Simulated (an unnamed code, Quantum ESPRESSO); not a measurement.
# STM maps of Al(100), 3 layers, 2×2 cell, Au on a top site, part 3 of 4

Wanted: constant-height and constant-current maps of Al(100), 3 layers, 2×2 cell, Au on a top site.

Quantum ESPRESSO 7.5; plane-wave DFT, PBE, GBRV ultrasoft pseudopotentials; geometry and cross-check by the unnamed code with PAW datasets.

So far. Step 2 (Relaxation with the unnamed code): The relaxation lowers the energy by 34 meV an atom. Held were the atoms numbered 1, 2, 3 and 4; the forces quoted are those on the free ones. Step 4 (Potential by pp.x): The vacuum slopes by 15 meV/Å, alike on both sides: the field of the images of an uncorrected polar slab, so these levels are no clean work functions.

### 5. Denser mesh at fixed density

An energy window needs more k-points and empty bands than the ground state, and tightly converged tails in the vacuum.

nscf.in

```
&control
  prefix = 'nscf'
  outdir = './out'
  pseudo_dir = './pseudo'
  calculation = 'nscf'
/
&system
  ibrav = 0
  nat = 13
  ntyp = 2
  ecutwfc = 40
  ecutrho = 200
  occupations = 'smearing'
  smearing = 'gaussian'
  degauss = 0.01
  nbnd = 37
/
&electrons
  conv_thr = 1e-09
  mixing_beta = 0.4
  electron_maxstep = 120
  mixing_mode = 'local-TF'
  diago_full_acc = .true.
/
ATOMIC_SPECIES
  Al  26.9815  al_pbe_v1.uspp.F.UPF
  Au  196.9666  au_pbe_v1.uspp.F.UPF
CELL_PARAMETERS angstrom
  5.72756492760000 0.00000000000000 0.00000000000000
  0.00000000000000 5.72756492760000 0.00000000000000
  0.00000000000000 0.00000000000000 21.05000000000000
ATOMIC_POSITIONS crystal
  Al  0.000000000000 0.000000000000 0.356294536800
  Al  0.000000000000 0.500000000000 0.356294536800
  Al  0.500000000000 0.000000000000 0.356294536800
  Al  0.500000000000 0.500000000000 0.356294536800
  Al  0.255123683650 0.255123683650 0.447894170317
  Al  0.255123683650 0.744876316350 0.447894170317
  Al  0.744876316350 0.255123683650 0.447894170317
  Al  0.744876316350 0.744876316350 0.447894170317
  Al  0.000000000000 0.000000000000 0.526035620026
  Al  0.000000000000 0.500000000000 0.542965145037
  Al  0.500000000000 0.000000000000 0.542965145037
  Al  0.500000000000 0.500000000000 0.544416627286
  Au  0.000000000000 0.000000000000 0.637402213895
K_POINTS automatic
  8 8 1 0 0 0
```

On the command line:

```bash
$ cp -r out/scf.save out/nscf.save
$ cp out/scf.xml out/nscf.xml
$ OMP_NUM_THREADS=1 mpirun -n 4 pw.x -nk 1 -in nscf.in > nscf.out
```

Numbers of over 12 decimals in the logs are rounded to 6 here.

Log:

```text
[banner, memory and clock lines left out]
Program PWSCF v.7.5 starts
[citation notice left out]

[...]
Message from routine setup:
[...]
bravais-lattice index     =            0
     lattice parameter (alat)  =      10.8235  a.u.
     unit-cell volume          =    4660.0303 (a.u.)^3
     number of atoms/cell      =           13
     number of atomic types    =            2
     number of electrons       =        47.00
     number of Kohn-Sham states=           37
     kinetic-energy cutoff     =      40.0000  Ry
     charge density cutoff     =     200.0000  Ry
     Exchange-correlation= SLA  PW   PBE  PBE
                           (   1   4   3   4   0   0   0)

[...]
PseudoPot. # 1 for Al read from file:
     ./pseudo/al_pbe_v1.uspp.F.UPF
     Pseudo is Ultrasoft + core correction, Zval =  3.0
     Generated by new atomic code, or converted to UPF format
     Using radial grid of  893 points,  3 beta functions with:
                l(1) =   0
                l(2) =   1
                l(3) =   2
     Q(r) pseudized with  8 coefficients,  rinner =    0.900   0.900   0.900
                                                       0.900   0.900

     PseudoPot. # 2 for Au read from file:
     ./pseudo/au_pbe_v1.uspp.F.UPF
     Pseudo is Ultrasoft + core correction, Zval = 11.0
     Generated by new atomic code, or converted to UPF format
     Using radial grid of  985 points,  7 beta functions with:
                l(1) =   0
                l(2) =   0
                l(3) =   1
                l(4) =   1
                l(5) =   2
                l(6) =   2
                l(7) =   3
     Q(r) pseudized with  6 coefficients,  rinner =    1.900   1.900   1.900
                                                       1.900   1.900   1.900
                                                       1.900

     atomic species   valence    mass     pseudopotential
     Al                3.00    26.98150     Al( 1.00)
     Au               11.00   196.96660     Au( 1.00)

      8 Sym. Ops. (no inversion) found

[...]
number of k points=    15  Gaussian smearing, width (Ry)=  0.0100
[...]
Dense  grid:   222647 G-vectors     FFT dimensions: (  50,  50, 180)

     Smooth grid:   159217 G-vectors     FFT dimensions: (  45,  45, 162)

     Check: negative core charge=   -0.000003

     The potential is recalculated from file :
     ./out/nscf.save/charge-density

     negative rho (up, down):  5.826E-04 0.000E+00
     Starting wfcs are   57 randomized atomic wfcs

     Band Structure Calculation
     Davidson diagonalization with overlap

     ethr =  2.13E-12,  avg # of iterations = 74.9

     End of band structure calculation

          k = 0.0000 0.0000 0.0000 ( 19917 PWs)   bands (ev):

   -10.7112  -8.3841  -6.5351  -6.2574  -6.1883  -6.1883  -5.4286  -4.6697
    -4.3420  -4.3420  -4.1264  -3.6091  -3.5038  -3.5038  -3.4316  -3.3535
    -2.6304  -2.5606  -2.5606  -1.3922  -1.1605  -0.8687  -0.7735  -0.3280
    -0.3280   0.1089   0.1089   0.1189   1.1975   1.3147   1.7746   1.9452
     2.6698   2.7507   2.7507   3.0403   3.0403

          k = 0.0000 0.1250 0.0000 ( 19896 PWs)   bands (ev):

   -10.6411  -8.3186  -7.3182  -6.3318  -6.1214  -5.4867  -5.1386  -4.9994
    -4.4702  -4.3211  -3.9798  -3.8122  -3.5043  -3.4084  -3.4039  -3.1085
    -2.9968  -2.7286  -2.5183  -1.5216  -0.9049  -0.7690  -0.7581  -0.7039
    -0.2926   0.0981   0.1460   0.8174   1.3196   1.7929   1.8604   1.9261
     2.2428   2.6793   2.7121   2.9256   3.4270

[...]
the Fermi energy is    -0.1838 ev
     (compare with:    -0.3198 eV, computed in scf)

[...]
```

Read from the output:

```
Fermi energy : -0.1838 eV
```

### 6. States from -0.5 to 0 eV

plot_num = 10 sums |ψ|² between emin and emax. In the Tersoff-Hamann picture the current is taken as proportional to this sum, best at low bias; filled states show at negative sample bias.

ildos0.in

```
&inputpp
  prefix = 'nscf'
  outdir = './out'
  filplot = 'ildos0.dat'
  plot_num = 10
  emin = -0.6838
  emax = -0.1838
/
```

On the command line:

```bash
$ OMP_NUM_THREADS=1 mpirun -n 4 pp.x -in ildos0.in > ildos0.out
```

Log:

```text
[banner, memory and clock lines left out]
Program POST-PROC v.7.5 starts

          URL

     ./out/nscf.save/

     IMPORTANT: XC functional enforced from input :
     Exchange-correlation= PBE
                           (   1   4   3   4   0   0   0)
     Any further DFT definition will be discarded
     Please, verify this is what you really want

     Check: negative core charge=   -0.000003

     negative rho (up, down):  5.826E-04 0.000E+00

     Calling punch_plot, plot_num =  10
     Writing data to file  ildos0.dat
     Message from routine chdens:
     namelist plot not found or invalid, exiting
```

This step gave:

| Item | Value |
| --- | --- |
| corrugation, -0.5 to 0 eV, current set at 2.5 Å | 1.493 Å |
| decay constant κ of the states from -0.5 to 0 eV (the density falls as exp(−2κz)) | 1.143 Å⁻¹ |

Window -0.5 to 0 eV. Table of planar mean of the window's density by height over the top atom:

```tsv
height over the top atom (Å)	planar mean of the window's density (e/Å³)
1.50	6.3e-4
1.70	4.2e-4
1.90	2.8e-4
2.10	1.8e-4
2.30	1.2e-4
2.50	7.5e-5
2.70	4.8e-5
2.90	3.1e-5
3.10	1.9e-5
3.30	1.2e-5
3.50	7.8e-6
3.70	4.9e-6
3.90	3.0e-6
4.10	1.9e-6
4.30	1.3e-6
4.50	8.6e-7
4.70	5.8e-7
4.90	3.5e-7
```

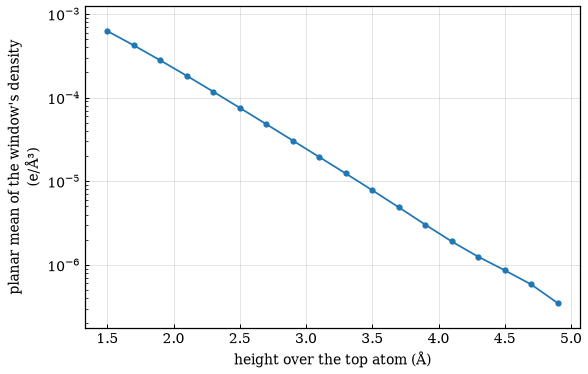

Planar mean of the window's density against height over the top atom.

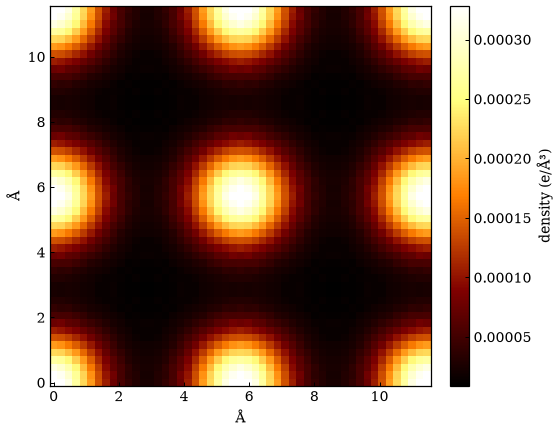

Density over a1 and a2. Window -0.5 to 0 eV about the Fermi level; constant height, 2.5 Å over the top atom. The cell is repeated, with its origin at the lower left corner.

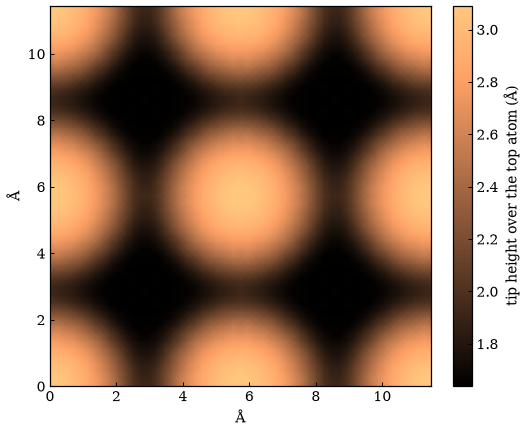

Tip height over the top atom over a1 and a2. Window -0.5 to 0 eV about the Fermi level; constant current, set by the mean density at 2.5 Å. The cell is repeated, with its origin at the lower left corner.

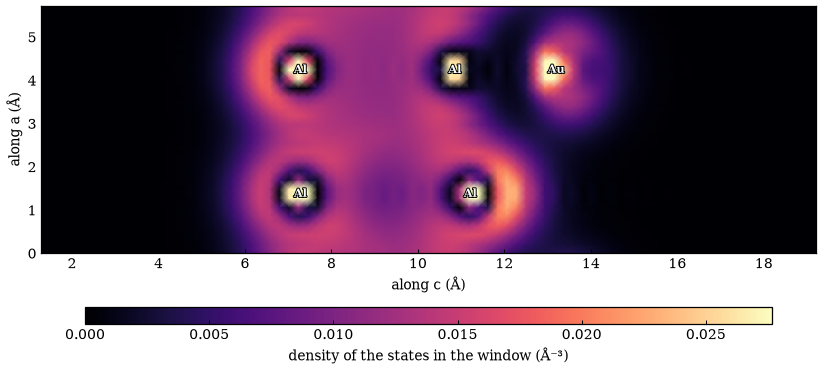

Density of the states in the window in the ca plane at fractional y = 0.000, with atoms of Al and Au within 0.2 Å of it. The map starts off the cell's origin, so that atoms lie inside it. The far vacuum is left out of the map.

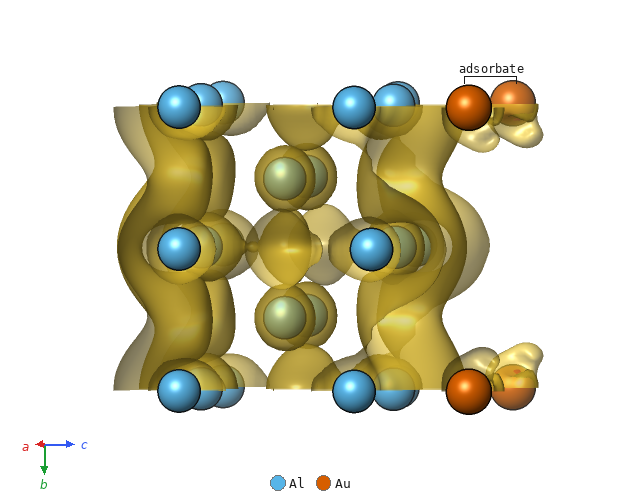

Surface of density of the states in the window = 0.011 Å⁻³, which holds about 70 % of the integral of its size.

Shared out to the nearest atoms, the density of the states in the window (by size) has 95 % on Al; its largest share on one atom is 11 % (Al4), and it takes 10 of the 13 atoms to pass 80 %.

### 7. Image for the window 0 to 0.5 eV

ildos1.in

```
&inputpp
  prefix = 'nscf'
  outdir = './out'
  filplot = 'ildos1.dat'
  plot_num = 10
  emin = -0.1838
  emax = 0.3162
/
```

On the command line:

```bash
$ OMP_NUM_THREADS=1 mpirun -n 4 pp.x -in ildos1.in > ildos1.out
```

This step gave:

```
corrugation, 0 to 0.5 eV, current set at 3.5 Å                                   : 2.077 Å
decay constant κ of the states from 0 to 0.5 eV (the density falls as exp(−2κz)) : 0.9857 Å⁻¹
```

Window 0 to 0.5 eV. The planar mean of the window's density by height over the top atom:

```tsv
height over the top atom (Å)	planar mean of the window's density (e/Å³)
1.50	0.00269
1.70	0.00193
1.90	0.00136
2.10	9.4e-4
2.30	6.4e-4
2.50	4.4e-4
2.70	3.0e-4
2.90	2.0e-4
3.10	1.4e-4
3.30	9.1e-5
3.50	6.1e-5
3.70	4.1e-5
3.90	2.8e-5
4.10	1.9e-5
4.30	1.3e-5
4.50	8.8e-6
4.70	6.0e-6
4.90	4.1e-6
```

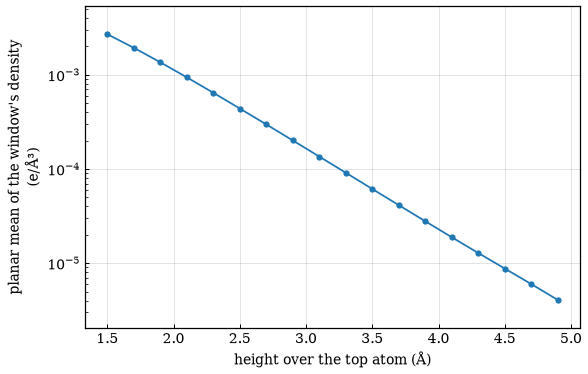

Planar mean of the window's density against height over the top atom.

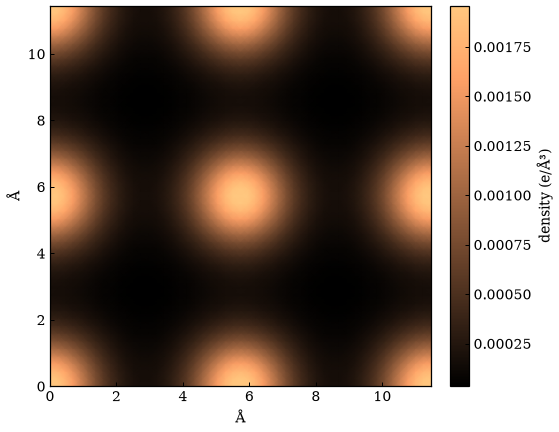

Density over a1 and a2. Window 0 to 0.5 eV about the Fermi level; constant height, 2.5 Å over the top atom. The cell is repeated, with its origin at the lower left corner.

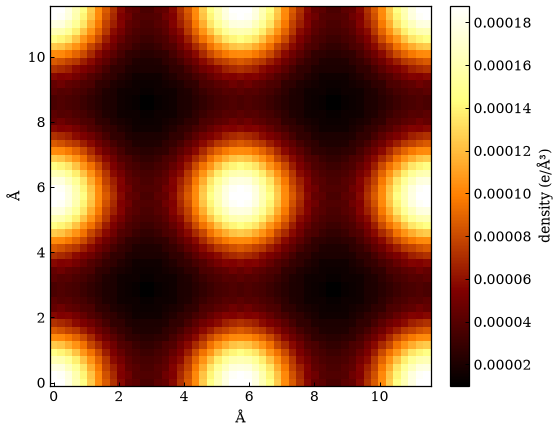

Density over a1 and a2. Window 0 to 0.5 eV about the Fermi level; constant height, 3.5 Å over the top atom. The cell is repeated, with its origin at the lower left corner.

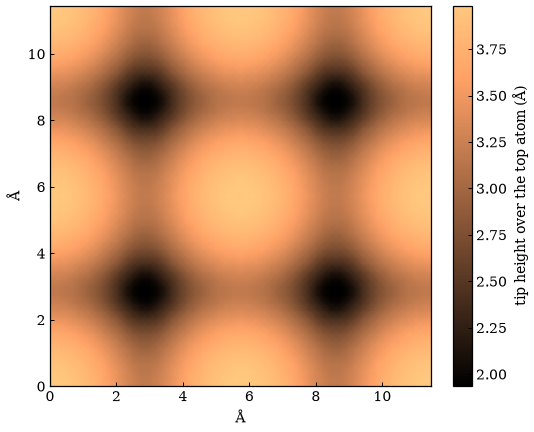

Tip height over the top atom over a1 and a2. Window 0 to 0.5 eV about the Fermi level; constant current, set by the mean density at 3.5 Å. The cell is repeated, with its origin at the lower left corner.

### 8. States from -1.5 to 0 eV

ildos2.in

```
&inputpp
  prefix = 'nscf'
  outdir = './out'
  filplot = 'ildos2.dat'
  plot_num = 10
  emin = -1.6838
  emax = -0.1838
/
```

On the command line:

```bash
$ OMP_NUM_THREADS=1 mpirun -n 4 pp.x -in ildos2.in > ildos2.out
```

Read from the output:

```
corrugation, -1.5 to 0 eV, current set at 2.5 Å                                   : 1.427 Å
decay constant κ of the states from -1.5 to 0 eV (the density falls as exp(−2κz)) : 1.189 Å⁻¹
```

Window -1.5 to 0 eV. Table of planar mean of the window's density by height over the top atom:

```tsv
height over the top atom (Å)	planar mean of the window's density (e/Å³)
1.50	0.00167
1.70	0.00110
1.90	7.1e-4
2.10	4.5e-4
2.30	2.9e-4
2.50	1.8e-4
2.70	1.1e-4
2.90	7.0e-5
3.10	4.4e-5
3.30	2.7e-5
3.50	1.7e-5
3.70	1.0e-5
3.90	6.3e-6
4.10	3.8e-6
4.30	2.5e-6
4.50	1.8e-6
4.70	1.2e-6
4.90	7.1e-7
```

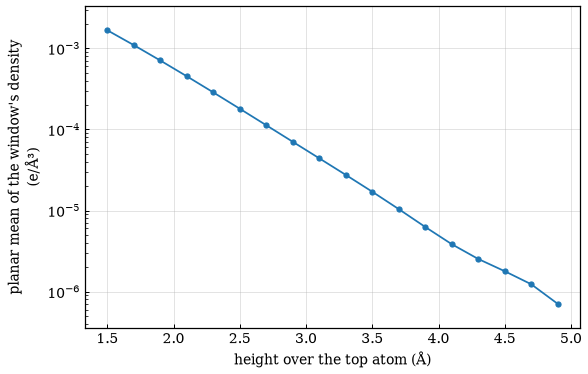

Planar mean of the window's density, plotted against height over the top atom.

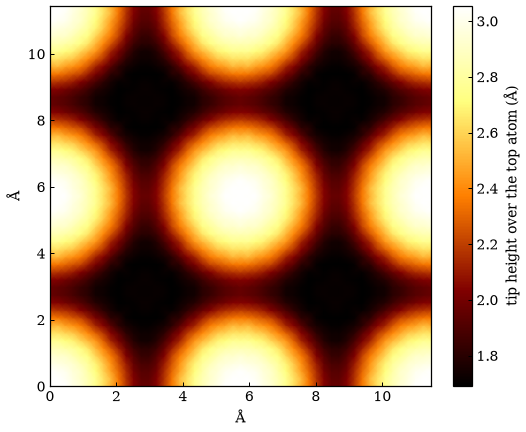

Tip height over the top atom over a1 and a2. Window -1.5 to 0 eV about the Fermi level; constant current, set by the mean density at 2.5 Å. The cell is repeated, with its origin at the lower left corner.

### 9. Cross-check with the unnamed code

As a check, the same structure is run in the unnamed code.

Level of this step: plane-wave DFT, PBE, unnamed-code PAW (unnamed code).

input.yaml

```yaml
crystal:
  lattice:
    - [5.7275649276, 0.0, 0.0]
    - [0.0, 5.7275649276, 0.0]
    - [0.0, 0.0, 21.05]
  atoms:
    - { symbol: Al, position: [0.0, 0.0, 0.3562945368] }
    - { symbol: Al, position: [0.0, 0.5, 0.3562945368] }
    - { symbol: Al, position: [0.5, 0.0, 0.3562945368] }
    - { symbol: Al, position: [0.5, 0.5, 0.3562945368] }
    - { symbol: Al, position: [0.2551236837, 0.2551236837, 0.4478941703] }
    - { symbol: Al, position: [0.2551236837, 0.7448763163, 0.4478941703] }
    - { symbol: Al, position: [0.7448763163, 0.2551236837, 0.4478941703] }
    - { symbol: Al, position: [0.7448763163, 0.7448763163, 0.4478941703] }
    - { symbol: Al, position: [0.0, 0.0, 0.52603562] }
    - { symbol: Al, position: [0.0, 0.5, 0.542965145] }
    - { symbol: Al, position: [0.5, 0.0, 0.542965145] }
    - { symbol: Al, position: [0.5, 0.5, 0.5444166273] }
    - { symbol: Au, position: [0.0, 0.0, 0.6374022139] }
kpoints:
  mp_grid: { grid: [8, 8, 1] }
hamiltonian:
  xc: pbe
scf:
  occupations: { method: fermi_dirac, width: 0.05 }
  convergence: { dr2_threshold: 1.0e-08 }
output:
  band_densities:
    - { e_range: [-0.5, 0.0] }
    - { e_range: [0.0, 0.5] }
    - { e_range: [-1.5, 0.0] }
  write_potential: true
  write_density: true
  volumetric_format: npy
```

On the command line:

```bash
$ dft run input.yaml --threads 4 --pin off --max-ram 8192MiB --backend cpu --events-out ev --progress --plain --runs-dir out
```

Log:

```text
[...]
Crystal: 13 atoms, lattice volume = 690.545 Å³
Basis set: ecut = 420 eV, 13547 PW (Γ)
Bands: 41, of which v1, the nominal top of the filled ones, is band 28 counted from 1 (27 counted from 0)
Symmetry: 8 space group operations
[...]
k-points: 15 of 64
[...]
SCF iter   1: F=—  HF=-19594.806558 eV  |F-HF|=—  |Δ(HF+E_count)|=         —  Δρ=1.72e-3  dr2=2.93e-1  ethr=1.77e-3  ⟨swp⟩=10.2  Hψ=3567  notcnv=0  defer=11
[...]
SCF iter   9: F=-19594.775353 eV  HF=-19594.775353 eV  |F-HF|=1.21e-9  |Δ(HF+E_count)|=   3.06e-8  Δρ=3.08e-7  dr2=1.43e-9  ethr=1.82e-11  ⟨swp⟩=19.6  Hψ=2446  notcnv=0
SCF 1 converged in 9 iterations: F = -19594.775353 eV  dr2 = 1.43e-9
[...]
SCF converged after 9 iterations
Free energy (F): -19594.775353 eV
[...]
Internal energy: -19594.744480 eV  (E = F + TS)
E sigma→0 (E₀):  -19594.759917 eV
Entropy (-TS):   -0.030873 eV (-2.375 meV/atom)
Fermi energy:    -0.135472 eV
[...]
--- Band table (eV; the first three rows and the last of 15) ---
  k-point 0: bands = [... 24 lower, -1.0664, -0.8961, -0.6892, -0.3068, -0.3068, 0.1730, 0.1730, 0.2330, ... 9 higher]
  k-point 1: bands = [... 24 lower, -0.8211, -0.7527, -0.7360, -0.7139, -0.3154, 0.2048, 0.2099, 0.8898, ... 9 higher]
  k-point 2: bands = [... 24 lower, -1.4482, -1.4116, -0.6751, 0.0751, 0.3889, 0.4571, 0.8071, 0.8754, ... 9 higher]
  k-point 14: bands = [... 24 lower, -0.5193, -0.3668, 0.1764, 0.1764, 0.2595, 0.8728, 0.9182, 0.9930, ... 9 higher]
--- Band densities, each state counted as filled ---
  window                                       electrons  max residual (eV)  cut levels
  e_range: [-0.5, 0]                            2.937500             1.7e-5           0
  e_range: [0, 0.5]                             3.062500             1.6e-4           0
  e_range: [-1.5, 0]                            8.906250             1.7e-5           0
```

Run time: 11 s. Hardware: 4 threads; peak memory 1.2 GiB; 44 s of CPU time.

Read from the output:

```
free energy                                                                       : -19594.7754 eV
energy at zero smearing                                                           : -19594.7599 eV
smearing term TS                                                                  : 0.03087 eV
Fermi energy                                                                      : -0.1355 eV
corrugation, -0.5 to 0 eV, current set at 2.5 Å                                   : 1.417 Å
corrugation, -0.5 to 0 eV, current set at 3.5 Å                                   : 1.332 Å
decay constant κ of the states from -0.5 to 0 eV (the density falls as exp(−2κz)) : 1.211 Å⁻¹
apparent barrier height (κ/0.512)², -0.5 to 0 eV                                  : 5.592 eV
corrugation, 0 to 0.5 eV, current set at 3.5 Å                                    : 2.087 Å
decay constant κ of the states from 0 to 0.5 eV (the density falls as exp(−2κz))  : 1.049 Å⁻¹
apparent barrier height (κ/0.512)², 0 to 0.5 eV                                   : 4.191 eV
corrugation, -1.5 to 0 eV, current set at 2.5 Å                                   : 1.364 Å
corrugation, -1.5 to 0 eV, current set at 3.5 Å                                   : 1.235 Å
decay constant κ of the states from -1.5 to 0 eV (the density falls as exp(−2κz)) : 1.252 Å⁻¹
```

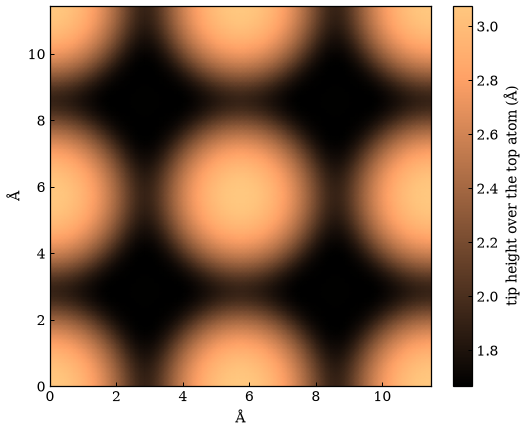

Tip height over the top atom over a1 and a2. Window -0.5 to 0 eV about the Fermi level; constant current, set by the mean density at 2.5 Å. The cell is repeated, with its origin at the lower left corner.

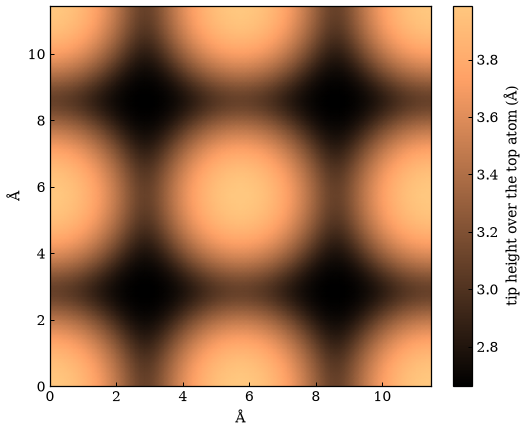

Tip height over the top atom over a1 and a2. Window -0.5 to 0 eV about the Fermi level; constant current, set by the mean density at 3.5 Å. The cell is repeated, with its origin at the lower left corner.

(Continued in part 4 of 4.)

[Logs are printed without paths, hosts, clocks, repeated set-up lines and the standing remarks that a program may print on its own settings, such as how far it seeks lower states.]

[Hosts, paths, dates, database ids (printed as entryN), source tags and the programs' standing remarks are cut or masked in the printed files.]

[Maps of the electrostatic potential energy from the unnamed code leave out the sawtooth potential of an applied field or a dipole correction, so their vacuum need not be flat; planar profiles and work functions include it.]
